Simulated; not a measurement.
```sh
dft run in.yaml --threads 2 --pin off --events-out ev --progress --plain --max-ram 4352MiB
```

```yaml
crystal:
  periodic: [false, false, false]
  atoms:
    - {symbol: C, position_ang: [-0.932300, -0.524109, -0.289178]}
    - {symbol: Si, position_ang: [0.532415, 0.270444, 0.162337]}
    - {symbol: F, position_ang: [0.595419, 1.794612, -0.086455]}
    - {symbol: H, position_ang: [-1.859471, -1.050512, -0.482850]}
    - {symbol: H, position_ang: [1.663936, -0.490435, 0.696144]}
basis:
  gaussian: {orbitals: def2-TZVPP}
total_charge: 1
hamiltonian: {xc: pbe, dispersion: d4}
```

Work out the structure from the coordinates.

It has 5 atoms: 1 carbon, 2 hydrogen, 1 fluorine and 1 silicon (CH2FSi(+)). All atoms lie on one plane. Coordination: 1 C linear; 1 Si trigonal planar.

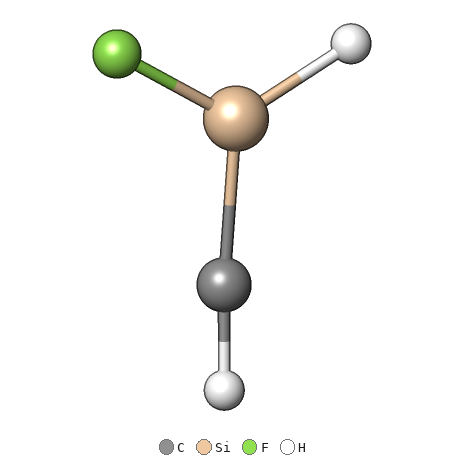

Cost: the PBE-D4/def2-TZVPP run behind this (5 atoms in its input) took 1.6 s on 2 threads of Arm Neoverse V2. The host was shared, and the program was a development build.
